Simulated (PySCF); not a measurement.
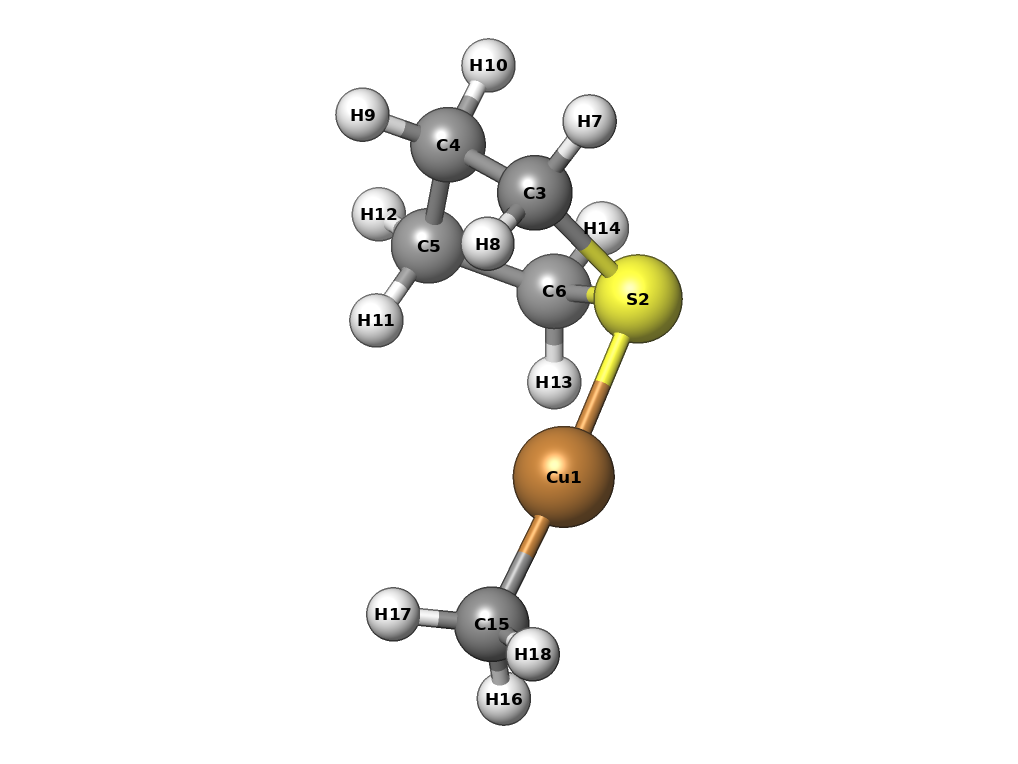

Charge 0, singlet. The computed structure is the end point of a PBE0-D3(BJ)/def2-SVP optimisation. No frequency run is at hand to confirm it as a minimum. Method: delta-SCF UKS SCAN, pcX-2 on the ionised atom (unc-x2c-TZVPall on a metal), pcseg-1 elsewhere, spin-free X2C (PySCF 2.14.0).

Give the core-electron binding energies (to vacuum; p and d levels without spin–orbit splitting) of Cu1 2p, S2 1s, S2 2p, C3 1s, C4 1s, C15 1s.

```json
{"atom": "Cu1", "level": "2p", "binding energy (eV)": "943.8"}
{"atom": "S2", "level": "1s", "binding energy (eV)": "2477.7"}
{"atom": "S2", "level": "2p", "binding energy (eV)": "170.2"}
{"atom": "C3", "level": "1s", "binding energy (eV)": "291.5"}
{"atom": "C4", "level": "1s", "binding energy (eV)": "291.4"}
{"atom": "C15", "level": "1s", "binding energy (eV)": "288.1"}
```

A run of the PySCF calculation behind this (18 atoms in its input) took 72 s (wall time) on one thread of Intel Xeon 6975P-C, with a peak memory of 0.92 GiB. The host was shared, so the time is rough.
